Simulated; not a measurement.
CH$_{3}$FOSi

```
atom    x (Å)    y (Å)    z (Å)
   O   0.5832  -1.7325   0.8655
   C   0.1785  -1.1359  -0.1016
  Si  -0.1049   0.7532   0.0622
   F  -0.6389   1.3412  -1.3263
   H  -0.0195  -1.6826  -1.0528
   H  -1.1224   0.9904   1.1110
   H   1.1852   1.3981   0.3961
```

Geometry: PBE0-D4/def2-TZVP.

Level of theory: RKS PBE0-D4/def2-TZVPP.

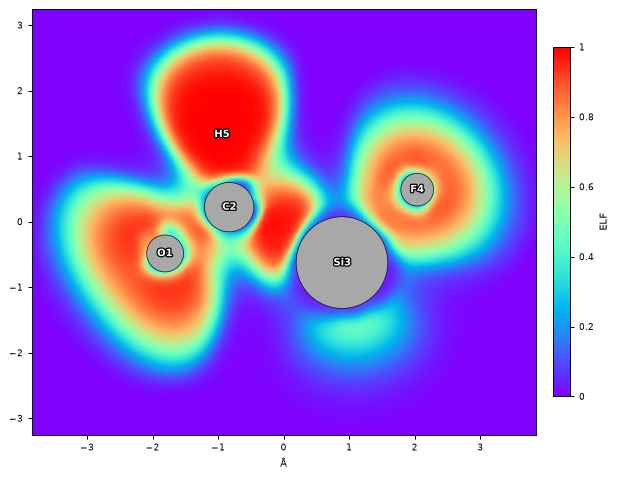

Figure 1. ELF on the plane of atoms Si3, C2 and H5. Grey discs cover the atomic cores.

**What do the fields say about this system?**

- The plane passes through O, C, Si, F and H nuclei.
- C–O (1.21 Å): the ELF peaks at about 0.85 between the atoms (a short, multiple covalent bond).
- Si–F (1.60 Å): the ELF peaks at about 0.85 in the valence shell of F, 0.6 Å from its nucleus, and is about 0.55 at the midpoint.
- C–Si (1.92 Å): the ELF peaks at about 1 between the atoms; a covalent bond.
- C–H (1.11 Å): the ELF climbs to about 1 towards the hydrogen, as it does in any bond to H; an ordinary covalent bond to hydrogen.
- The ELF also peaks beside O1 and F4, away from the bonds: lone-pair regions.

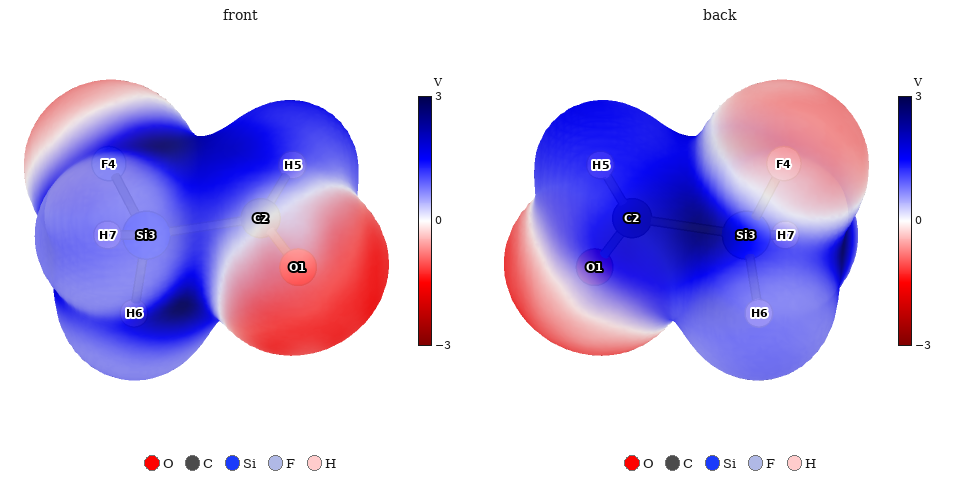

Figure 2. The electrostatic potential painted on the density surface at 0.004 e/bohr³, seen from the front and from behind; the colour scale runs from red (negative) to blue (positive).

**Which sites attract a positive test charge, and which a negative one?**

A positive charge is drawn to the negative regions and a negative charge to the positive ones. The most negative region (about −1.4 V) lies over O1, the most positive (about +2.7 V) over Si3. O1 is a likely acceptor of a hydrogen bond.

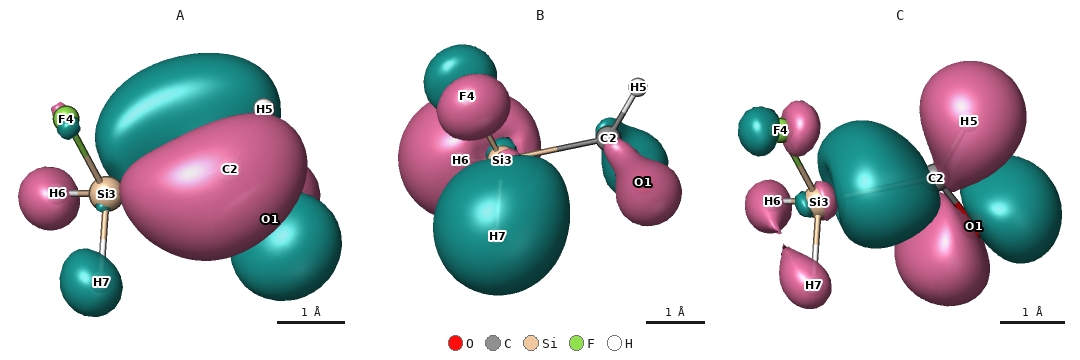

Figure 3. Three frontier orbitals at ±0.1 Å⁻³ᐟ² (teal and pink are the two phases), in no order.

**Order the three orbitals by energy and name them.**

B is the HOMO−1 (−10.01 eV). By Hirshfeld shares it lies mainly on Si3 (about 35 %), H6 (about 25 %), H7 (about 25 %) and F4 (about 10 %). C is the HOMO (−7.41 eV). It lies mainly on O1 (about 50 %), C2 (about 20 %), Si3 (about 15 %) and H5 (about 10 %). A is the LUMO (−1.98 eV). Its weight (Hirshfeld) is mainly on C2 (about 45 %), O1 (about 30 %) and Si3 (about 15 %); π-antibonding (π*) across C2–O1.

**What is the HOMO–LUMO gap?**

5.43 eV between the orbital energies.

The PBE0-D4/def2-TZVPP single point behind this (7 atoms in its input) took 1.8 s of wall time on 2 threads of AMD EPYC 7B13. The command was `dft run in.yaml --threads 2 --pin off --events-out ev --progress --plain --max-ram 4352MiB`. The host was shared, and the program was a development build.
